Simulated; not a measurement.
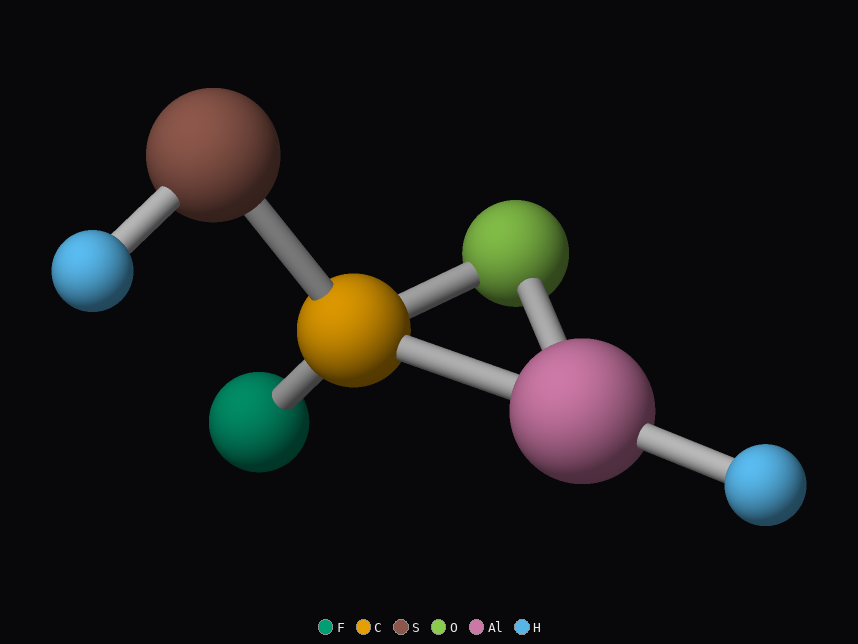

Starting geometry of the run.

The calculation was set up as follows.

```yaml
crystal:
  periodic: [false, false, false]
  atoms:
    - {symbol: F, position_ang: [0.072190, -1.728796, 0.470477]}
    - {symbol: C, position_ang: [-0.118227, -0.396763, 0.235256]}
    - {symbol: S, position_ang: [-0.546241, 0.453219, 1.764536]}
    - {symbol: O, position_ang: [-1.125610, -0.190715, -0.736618]}
    - {symbol: Al, position_ang: [0.341468, 0.434466, -1.406001]}
    - {symbol: H, position_ang: [0.636377, 0.233589, 2.360338]}
    - {symbol: H, position_ang: [0.801244, 1.126999, -2.733689]}
basis:
  gaussian: {orbitals: def2-SVP}
hamiltonian: {xc: {name: r2SCAN}}
md: {timestep: 0.5 fs, n_steps: 20, ensemble: nvt_langevin, temperature: 1000, initial_velocities: maxwell_boltzmann, friction: 0.01, seed: 331}
```

Command:

```sh
dft run in.yaml --threads 2 --pin off --events-out ev --progress --plain --max-ram 4352MiB
```

Output (its end):

```
mean field -23250.18635915 eV, -854.4285891563 hartree, gradient 1.6e-5 eV, S^2 0.000000; 1 other end points of the search recorded, 0 dependent functions left out
the calculation of the forces begins
reference -23250.18636987 eV, -854.4285895503 hartree; 27, 27 occupied and 61, 61 virtual orbitals, 963 factors
md step    20: t =    10.00 fs  T =   435.5 K  F+E_penalty+E_count = -23250.18635915 eV  E_kin = 0.394085 eV  (31 SCF iters)
Total energy: -23250.18636987 eV, -854.4285895503 hartree
Atom 0 at     0.174828    -1.738654     0.427686 Å, force    -0.441737     0.496975     0.632226 eV/Å
Atom 1 at    -0.102639    -0.380062     0.312409 Å, force     1.016569    -0.434277    -2.254645 eV/Å
Atom 2 at    -0.571178     0.477554     1.747111 Å, force    -1.818480     0.709036     0.314529 eV/Å
Atom 3 at    -1.095367    -0.163303    -0.682896 Å, force    -2.564137    -1.003133     0.978546 eV/Å
Atom 4 at     0.280750     0.375454    -1.431680 Å, force     2.423377     0.888775    -1.072844 eV/Å
Atom 5 at     0.406310     0.052696     2.470416 Å, force     1.529690    -0.555637     1.158942 eV/Å
Atom 6 at     0.683772     0.984170    -2.852072 Å, force    -0.145283    -0.101740     0.243246 eV/Å
Dipole moment:     0.433981     0.314797    -0.255672 e Å
```

Self-consistency was reached.

Time and hardware: the calculation behind this (7 atoms in its input) took 62 s (wall time) on 2 threads of Arm Neoverse V1. The host was shared, and the program was a development build.
